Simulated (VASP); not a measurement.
## Co5Si3: molecular dynamics (part 8 of 8)

The same run, continued: Co5Si3 (disordered cell, 16 atoms in the cell); Kohn-Sham DFT of a periodic cell, PBE, VASP PAW PBE potentials, recommended, no spin polarisation (VASP 6.6.1); cutoff 520 eV, 1×1×1 k-mesh, fermi-dirac of 0.156 eV. It belongs to a series of runs on one base structure; here: Langevin dynamics at 1810 K from the last frame before.

Geometry of the input (Å; fractional positions):
```
6.0338  0.0132  0.0089
0.0132  5.8667  0.1295
0.0089  0.1295  6.1143
Co 0.4945  0.7366  0.8926
Co 0.7258  0.9846  0.1504
Co 0.3712  0.0736  0.9808
Co 0.1269  0.4148  0.7020
Co 0.3568  0.8149  0.2588
Co 0.5781  0.4364  0.1403
Co 0.9343  0.1914  0.4089
Co 0.0774  0.7581  0.5735
Co 0.9246  0.0066  0.7699
Co 0.5044  0.5280  0.4946
Si 0.7498  0.4848  0.7505
Si 0.0700  0.1849  0.0783
Si 0.1237  0.6839  0.9322
Si 0.8329  0.5359  0.3423
Si 0.3342  0.1981  0.4089
Si 0.5918  0.8714  0.5375
```

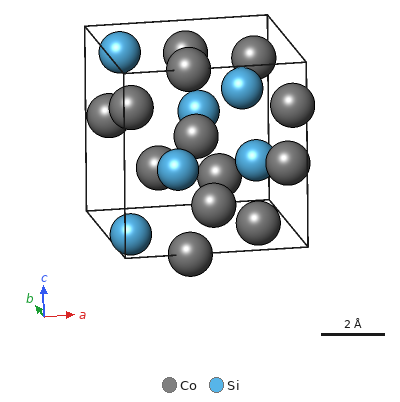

The input geometry (spheres-only view of the cell of the calculation, seen slightly off an axis).

Notes

The run has no spin polarisation, so a magnetic state may lie lower. The k-point mesh may be coarse for a cell of this size, so the results may not be converged.

Timing: the PBE dynamics run behind this (16 atoms in its input) took 23 min of wall time on one MPI rank of Intel Xeon Platinum 8488C (Sapphire Rapids). Command: `mpirun -np 1 vasp_std > vasp.out`. The host was shared, so the time is rough.
